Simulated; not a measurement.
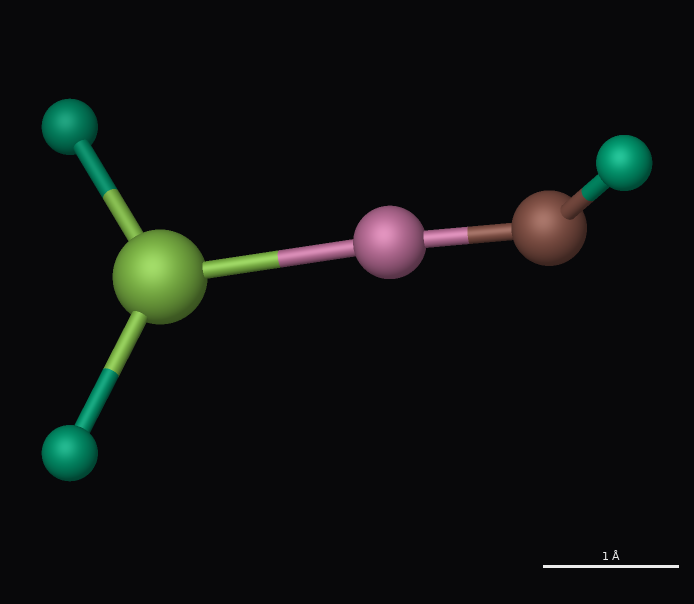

A ball-and-stick model of a molecule. Colours: carbon brown, nitrogen pink, aluminium green, hydrogen teal.

The species is neutral and a spin doublet. The computed structure is the end point of a PBE0-D4/def2-TZVP optimisation. No frequency run is at hand to confirm it as a minimum.

What is the molecular formula?

Answer. CH₃AlN, 6 atoms: 1 carbon, 3 hydrogen, 1 aluminium and 1 nitrogen.

How many atoms are distinct by symmetry?

Answer. 5: 1 C, 1 N, 1 Al, 1 H, 2 H.

What is its SMILES?

Answer. [H]/[C]=[N]/[AlH2]

Which point group does it belong to?

Answer. Cs.

Cost: the PBE0-D4/def2-TZVP relaxation behind this (6 atoms in its input) took 31 s of wall time on 2 threads of Arm Neoverse V1. The host was shared, so the time is rough. The program was a development build.
